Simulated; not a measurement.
# Run report: GaSb3, single-point calculation

The run: single-point calculation of GaSb3 (Pm-3m, 8 atoms in the cell). Method and program: DFT r2SCAN, scalar-relativistic, plane waves, PAW, no spin polarisation.

The structure was made by swapping elements on the sites of another compound; it need not be a known phase. It belongs to a series of runs on one base structure; here: Cu3Au (L1_2) type (Pm-3m, No. 221); cell x2. Figures and captions count atoms from 1; the log counts them from 0 in places.

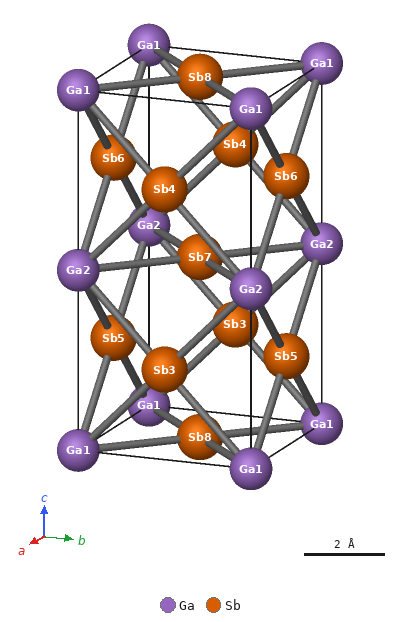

*The input geometry (ball-and-stick view of the cell of the calculation, seen slightly off an axis; atoms are numbered from 1 in the order of the input). An atom can appear more than once, as a periodic image.*

Input file:
```yaml
crystal:
  lattice:
    - [4.6960872315, 0.0, 0.0]
    - [0.0, 4.6960872315, 0.0]
    - [0.0, 0.0, 9.392174463]
  atoms:
    - { symbol: Ga, position: [0.0, 0.0, 0.0] }
    - { symbol: Ga, position: [0.0, 0.0, 0.5] }
    - { symbol: Sb, position: [0.0, 0.5, 0.25] }
    - { symbol: Sb, position: [0.0, 0.5, 0.75] }
    - { symbol: Sb, position: [0.5, 0.0, 0.25] }
    - { symbol: Sb, position: [0.5, 0.0, 0.75] }
    - { symbol: Sb, position: [0.5, 0.5, 0.5] }
    - { symbol: Sb, position: [0.5, 0.5, 0.0] }
basis:
  ecutwfc: 500
kpoints:
  mp_grid: { grid: [6, 6, 4] }
hamiltonian:
  xc: r2scan
scf:
  occupations: { method: gaussian, width: 0.1 }
output:
  forces: true
  stress: true
  eigenvalues: true
```

Launched with:
```bash
dft run input.yaml --threads 1 --pin off --max-ram 3072MiB --backend cpu --events-out ev --progress --plain --runs-dir out
```

Log:
```
Engine: dft, aarch64-unknown-linux-gnu
Pseudopotentials: kind: paw
Pseudopotential: Ga, paw, valence charge 13, recommended cutoff 500 eV (meta_gga), Ga.paw
Pseudopotential: Sb, paw, valence charge 15, recommended cutoff 500 eV (meta_gga), Sb.paw
Functional definition: r2SCAN
  parameter k0 = 0.174
  parameter k1 = 0.065
  parameter a1 = 4.9479
  exchange = r2scan_x(k0 = k0, k1 = k1, a1 = a1)
  correlation = r2scan_c
Crystal: 8 atoms, lattice volume = 207.128 Å³
Basis set: ecut = 500 eV, 5267 PW (Γ), exchange–correlation on 144×144×288 points (64 copies of the dense FFT grid, shifted against one another)
Bands: 70, of which v1, the nominal top of the filled ones, is band 58 counted from 1 (57 counted from 0)
Symmetry: 32 space group operations
Space group: Pm-3m (ITA 221), of the structure as read, at distance tolerance 5.9e-5 Å
k-points: 30 of 144
Non-local potential: Ga, projectors of the file, l = 0: 2, l = 1: 2, l = 2: 3, l = 3: 1
Non-local potential: Sb, projectors of the file, l = 0: 2, l = 1: 2, l = 2: 2, l = 3: 2
PAW form: soft (Blöchl's): semilocal exchange-correlation on the pseudo side does not see the compensation charge
PAW frozen core: Ga, regenerated for the run's functional (the file was generated under x = pbe(κ = 0.804, μ = 0.2195149727645171), c = pbe(β = 0.06672455060314922))
PAW frozen core: Sb, regenerated for the run's functional (the file was generated under x = pbe(κ = 0.804, μ = 0.2195149727645171), c = pbe(β = 0.06672455060314922))
PAW one-centre angular grid: Ga, 590 points (default); XC on 160 Gauss nodes
PAW one-centre angular grid: Sb, 590 points (default); XC on 160 Gauss nodes
Initial density: superposition of atomic densities (neutral atoms: chi_scale 0, normalization atom), corrected by the library's trained network
Initial wavefunctions: pseudopotential atomic-orbital guess
Functional: x = r2scan, c = r2scan; τ floored in thin density (d = 2e-4 eV/Å³)
SCF iter   1: F=—  HF=-46572.443069 eV  |F-HF|=—  |Δ(HF+E_count)|=         —  Δρ=6.16e-3  dr2=4.83e-2  dr2_τ=1.19e-3  ethr=1.77e-3  ⟨swp⟩=7.9  Hψ=8267  notcnv=0  defer=7
preconditioner: auto → Kerker (q_TF=auto, 2.477 Å⁻¹)  [metal: Δε(μ)=0.054 eV  Ē_g=11.482 eV  σ=0.100 eV  W_gap=0.29  n_scr=54 (ndim 8)  ℏωp=19.3 eV  f_vac=0.000  D(μ)=4.17/eV (n_scr^D=28)]
SCF iter   2: F=—  HF=-46572.486288 eV  |F-HF|=—  |Δ(HF+E_count)|=   4.32e-2  Δρ=2.57e-3  dr2=2.14e-2  dr2_τ=1.28e-4  ethr=4.17e-5  ⟨swp⟩=2.0  Hψ=4197  notcnv=0  defer=130
SCF iter   3: F=—  HF=-46572.487520 eV  |F-HF|=—  |Δ(HF+E_count)|=   1.23e-3  Δρ=1.61e-3  dr2=9.50e-3  dr2_τ=5.03e-5  ethr=1.85e-5  ⟨swp⟩=1.7  Hψ=2235  notcnv=0  defer=130
SCF iter   4: F=—  HF=-46572.487881 eV  |F-HF|=—  |Δ(HF+E_count)|=   3.60e-4  Δρ=4.31e-4  dr2=6.22e-4  dr2_τ=7.15e-6  ethr=8.19e-6  ⟨swp⟩=2.0  Hψ=2609  notcnv=0  defer=130
SCF iter   5: F=—  HF=-46572.487989 eV  |F-HF|=—  |Δ(HF+E_count)|=   1.09e-4  Δρ=1.85e-4  dr2=4.65e-5  dr2_τ=1.63e-6  ethr=5.36e-7  ⟨swp⟩=2.0  Hψ=2813  notcnv=0  defer=130
SCF iter   6: F=—  HF=-46572.488027 eV  |F-HF|=—  |Δ(HF+E_count)|=   3.82e-5  Δρ=4.29e-5  dr2=4.71e-6  dr2_τ=5.28e-8  ethr=4.01e-8  ⟨swp⟩=3.0  Hψ=3924  notcnv=0  defer=130
SCF iter   7: F=—  HF=-46572.488032 eV  |F-HF|=—  |Δ(HF+E_count)|=   4.63e-6  Δρ=1.39e-5  dr2=6.48e-7  dr2_τ=6.60e-9  ethr=4.06e-9  ⟨swp⟩=3.0  Hψ=4114  notcnv=0  defer=130
SCF iter   8: F=-46572.488032 eV  HF=-46572.488032 eV  |F-HF|=7.64e-10  |Δ(HF+E_count)|=   3.15e-8  Δρ=3.89e-6  dr2=4.37e-8  dr2_τ=3.61e-10  ethr=8.62e-11  ⟨swp⟩=12.0  Hψ=9535  notcnv=0
SCF 1 converged in 8 iterations: F = -46572.488032 eV  dr2 = 4.37e-8
  greatest PAW one-centre occupation: 0.994 electrons in one spin orbital (limit 2), on the Ga atom at site 1 (counted from 0), in its partial waves of l = 2
SCF converged after 8 iterations
Free energy (F): -46572.488032 eV
Harris-Foulkes:  -46572.488032 eV  (|F-HF|=7.64e-10)
Internal energy: -46572.465622 eV  (E = F + TS)
E sigma→0 (E₀):  -46572.476827 eV
Entropy (-TS):   -0.022410 eV (-2.801 meV/atom)
Fermi energy:    10.762644 eV
--- Per-component energies (eV) ---
  E_band       = -1064.255264
  E_kinetic    = 1460.340040
  E_local      = -12442.022709  (includes V_loc(G=0)·N_el)
  E_nonlocal   = 3018.184446
  E_hartree    = 5721.856667
  E_xc         = -887.532520
  E_vxc        = -735.571020  (∫ρ·V_xc dr)
  E_paw        = -31601.001654  (= ΣΔE_a)
  E_vpaw       = -3858.019242  (= ΣTr[D̂ρ^β])
  E_aug_tail   = -0.000079  (compensation charges beyond the density's cutoff)
  E_vtau       = 49.130361  (kinetic-family band-sum trace: ∫τ·v_τ [+ j·A + Jᵃ·Aᵃ] dr)
  E_ewald      = -11844.019895
  E_core_change = 1.730082  (= ΣΔE_core)
  E_smearing   = -0.022410  (= −TS)
  E_closure    = -0.000000  (closes the sum)
  Σ components = -46572.488032   (vs F -46572.488032, Δ=0.00e0)
--- Forces (eV/Å), atoms counted from 1 ---
  atom   1  Ga    -0.00000000    -0.00000000     0.00000000
  atom   2  Ga    -0.00000000    -0.00000000     0.00000000
  atom   3  Sb     0.00000000     0.00000000     0.00000000
  atom   4  Sb     0.00000000     0.00000000     0.00000000
  atom   5  Sb     0.00000000     0.00000000     0.00000000
  atom   6  Sb     0.00000000     0.00000000     0.00000000
  atom   7  Sb     0.00000000     0.00000000    -0.00000000
  atom   8  Sb    -0.00000000     0.00000000     0.00000000
  max |Σ_I F_I| component: 4.36e-29 eV/Å
--- Stress (GPa, compression-positive) ---
       -0.206620       0.000000       0.000000
        0.000000      -0.206620       0.000000
        0.000000       0.000000       0.704693
  P = ⅓ Tr σ = 0.0972 GPa (0.972 kbar)
--- Band table (eV; the first three rows and the last of 30) ---
  k-point 0: bands = ["-19.4517", "-19.4517", "-19.4363", "-19.4319", "-19.4254", "-19.4030", "-19.3983", "-19.3975", "-19.3975", "-19.3918", "-19.3828", "-19.3827", "-19.3763", "-19.3659", "-19.3651", "-19.3651", "-19.3640", "-19.3601", "-19.3392", "-19.3389", "-19.3377", "-19.3377", "-19.3340", "-19.3340", "-19.3137", "-19.3049", "-19.3049", "-19.2994", "-19.2869", "-19.2869", "-4.7492", "-4.7489", "-4.7489", "-4.7485", "-4.7465", "-4.7437", "-4.7435", "-4.7435", "-4.7431", "-4.7431", "-2.4145", "-1.0729", "-0.1522", "3.1863", "3.2031", "3.4475", "5.9151", "5.9506", "5.9520", "5.9520", "6.3250", "7.4310", "7.4310", "8.4158", "8.4158", "9.5439", "9.8837", "11.4065", "11.4065", "11.4118", "12.5347", "12.5384", "12.5384", "12.6629", "13.2809", "13.2809", "13.4913", "14.7573", "14.7573", "15.9451"]
  k-point 1: bands = ["-19.4467", "-19.4467", "-19.4333", "-19.4310", "-19.4265", "-19.4129", "-19.4122", "-19.4122", "-19.3963", "-19.3854", "-19.3822", "-19.3817", "-19.3772", "-19.3660", "-19.3642", "-19.3625", "-19.3516", "-19.3516", "-19.3392", "-19.3389", "-19.3380", "-19.3380", "-19.3325", "-19.3325", "-19.3112", "-19.3099", "-19.3099", "-19.3012", "-19.2869", "-19.2869", "-4.7484", "-4.7482", "-4.7481", "-4.7481", "-4.7468", "-4.7445", "-4.7443", "-4.7443", "-4.7431", "-4.7431", "-2.3075", "-1.4919", "0.4613", "2.6111", "3.2360", "3.4085", "5.6793", "5.8445", "6.0719", "6.0719", "6.9744", "6.9744", "7.3838", "9.0589", "9.0589", "9.7539", "9.9851", "11.0333", "11.0866", "11.0866", "11.3550", "12.0153", "12.3733", "12.3733", "12.9577", "12.9577", "14.7933", "15.2729", "15.2729", "16.2345"]
  k-point 2: bands = ["-19.4325", "-19.4325", "-19.4325", "-19.4325", "-19.4288", "-19.4288", "-19.4250", "-19.4250", "-19.3912", "-19.3912", "-19.3793", "-19.3793", "-19.3711", "-19.3711", "-19.3645", "-19.3645", "-19.3401", "-19.3401", "-19.3401", "-19.3401", "-19.3391", "-19.3391", "-19.3228", "-19.3228", "-19.3228", "-19.3228", "-19.3059", "-19.3059", "-19.2869", "-19.2869", "-4.7475", "-4.7475", "-4.7464", "-4.7464", "-4.7462", "-4.7462", "-4.7462", "-4.7462", "-4.7431", "-4.7431", "-1.9910", "-1.9910", "1.5163", "1.5163", "3.3192", "3.3192", "5.7095", "5.7095", "6.4245", "6.4245", "6.4245", "6.4245", "9.0052", "9.0052", "10.1248", "10.1248", "10.1248", "10.1248", "10.3208", "10.3208", "11.1867", "11.1867", "12.5220", "12.5220", "12.5220", "12.5220", "16.1870", "16.1870", "16.2662", "16.2662"]
  k-point 29: bands = ["-19.4127", "-19.4127", "-19.4106", "-19.4106", "-19.4106", "-19.4106", "-19.3995", "-19.3995", "-19.3910", "-19.3910", "-19.3910", "-19.3910", "-19.3906", "-19.3906", "-19.3650", "-19.3650", "-19.3501", "-19.3501", "-19.3501", "-19.3501", "-19.3493", "-19.3493", "-19.3255", "-19.3255", "-19.3233", "-19.3233", "-19.3054", "-19.3054", "-19.3054", "-19.3054", "-4.7581", "-4.7581", "-4.7528", "-4.7528", "-4.7528", "-4.7528", "-4.7405", "-4.7405", "-4.7366", "-4.7366", "0.8160", "0.8160", "0.9470", "0.9470", "0.9470", "0.9470", "3.8052", "3.8052", "5.7549", "5.7549", "6.5169", "6.5169", "6.5169", "6.5169", "7.3662", "7.3662", "12.3890", "12.3890", "12.8847", "12.8847", "12.8847", "12.8847", "14.3852", "14.3852", "14.7035", "14.7035", "14.9772", "14.9772", "16.3457", "16.3457"]
```

Summary:

| quantity | value |
| --- | --- |
| outcome | converged |
| space group (tolerance 0.01 Å) | Pm-3m (221) |
| electrons treated | 116 |
| free energy | −46572.4880 eV |
| Fermi energy | 10.763 eV |
| gap on the k-point mesh | none (metallic) |
| pressure | 0.10 GPa |
| largest force (length of the vector) | under 0.001 eV/Å |
| hardware | 1 thread of Arm Neoverse N1, 24 GiB of memory available, shared host |
| wall time | 87 s |
| peak memory | 1 GiB |
